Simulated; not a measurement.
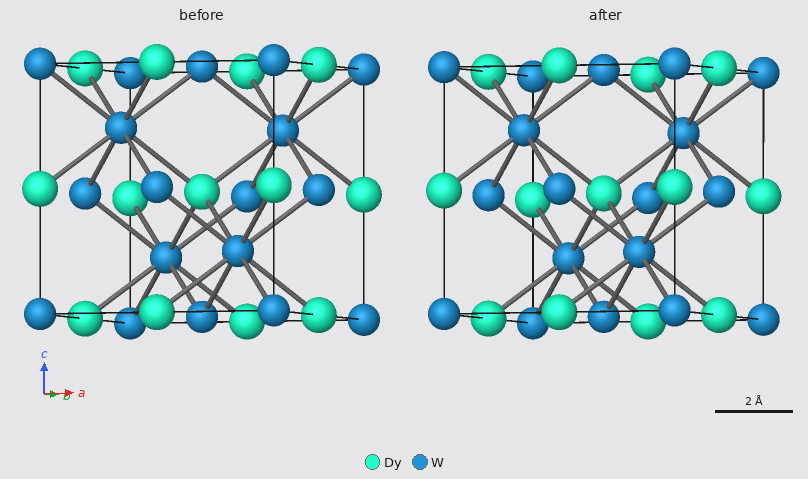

The structure of solid DyW2 (a generated structure, set up in F-43m) (coarse preliminary run) before (left) and after (right) a relaxation, at one scale.

A ball-and-stick model of the conventional cell (4 times the calculation's cell), seen from a free direction. Lengths and directions refer to the drawn axes.

Computed with an electronic-structure code, DFT PBE, scalar-relativistic, plane waves, PAW; 4f electrons in the core of a trivalent norm-conserving potential. Settings: plane-wave cutoff 630 eV; k-point mesh 4 × 4 × 4; occupations gaussian; smearing width 0.1 eV; no spin polarisation; cell and atoms relaxed; force threshold 0.04 eV/Å; at most 70 steps.

### Summarise the run.

After 2 accepted moves (4 points after the start) the energy has fallen by 15.4 meV per atom. All forces vanish by symmetry, so only the cell relaxes. Pressure: −5.04 GPa at the start and −0.04 GPa at the end. The line search rejected the trial step at point 1 of the run. The SCF was repeated once at an unchanged geometry on a basis and grid sized afresh for the cell, which shifted the energy by 0.2 meV per atom at most. No atom moves by more than 0.005 Å relative to the cell. Cell: a = b = c 6.518 → 6.429 Å (−1.4 %). Volume −4.1 %. Some distances before and after: Dy–W 3.259 → 3.214 Å, Dy–W 2.822 → 2.784 Å, W–W 2.822 → 2.784 Å. The space group stays F-43m (No. 216). Cost: 17 s on 1 thread of Intel(R) Xeon(R) Processor @ 2.70GHz (shared host), peak memory 0.35 GiB.
